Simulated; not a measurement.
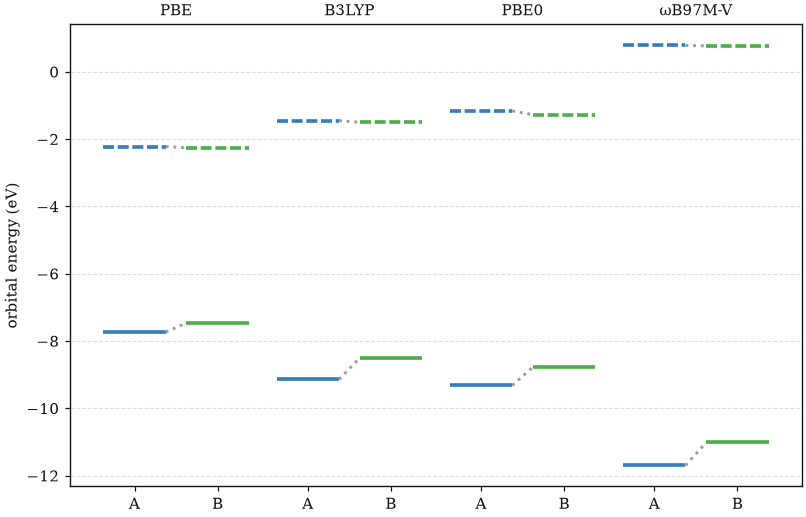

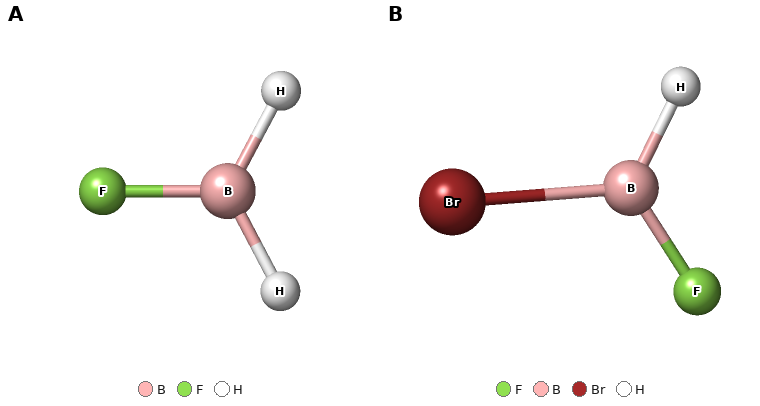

One change: A, BH₂F (SMILES BF), becomes B, BHBrF (SMILES FBBr). H on B is replaced by Br. HOMO (solid) and LUMO (dashed) computed in def2-TZVPP at PBE0-D4/def2-TZVP geometries, both minima by their frequencies, gas phase. Empty levels above zero depend strongly on the basis.

**What does the change do to HOMO and LUMO?**

PBE: the HOMO rises by 0.28 eV, the LUMO falls by 0.03 eV, and the separation goes from 5.51 to 5.20 eV. B3LYP: the HOMO rises by 0.64 eV, the LUMO falls by 0.05 eV, and the separation goes from 7.69 to 7.00 eV. PBE0: the HOMO rises by 0.55 eV, the LUMO falls by 0.11 eV, and the separation goes from 8.16 to 7.50 eV. ωB97M-V: the HOMO rises by 0.68 eV, the LUMO hardly moves, and the separation goes from 12.48 to 11.79 eV.

**Do the functionals agree on the effect?**

They agree on the direction for both levels; the HOMO shift lies between 0.28 and 0.68 eV and the LUMO shift between −0.11 and −0.01 eV, while the separations themselves differ by up to 7.0 eV between functionals.
